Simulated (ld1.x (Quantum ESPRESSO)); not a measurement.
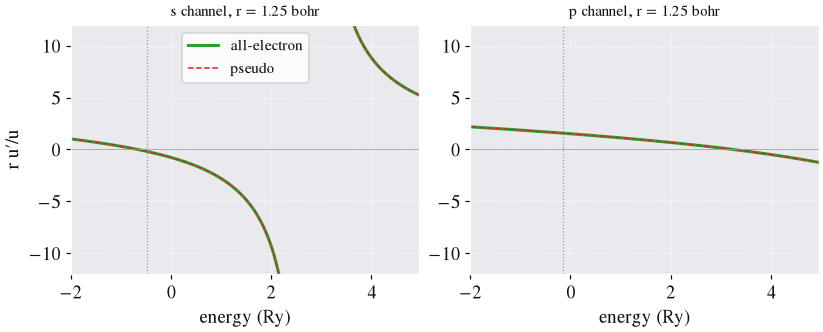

Logarithmic derivatives r u′/u at the test radius against energy, all-electron atom (solid) and pseudo-atom (dashed). Here u = r R(r). The dotted line marks the reference energy of the channel.

```yaml
element: H
generator: ld1.x (Quantum ESPRESSO) 7.5
type: PAW
functional: PBE
relativity: scalar-relativistic
frozen_core: none
valence_charge: 1
reference_configuration: 1s1
partial_waves: 1s (bound): rcutus 1.00 bohr; 1s channel at 0.2 Ry: rcutus 1.00 bohr; 2p channel at -0.15 Ry: rcutus 1.15 bohr; 2p channel at 0.45 Ry: rcutus 1.15 bohr
local_potential: all-electron potential smoothed inside 0.90 bohr (lloc = -1)
core_correction: none
augmentation_charge: PSQ, radius 0.65 bohr
```

### What does the plot say about ghosts?

The plot shows none: pseudo and all-electron curves have the same branches in all channels drawn. The separate test gives: no ghost state below the valence levels in the s, p, d, f channels.

### Where do the curves cross zero?

s: all-electron -0.7 Ry, pseudo -0.7 Ry; p: all-electron 3.3 Ry, pseudo 3.3 Ry.

The calculation behind this took 1.7 s of wall time on one thread (processor not recorded).
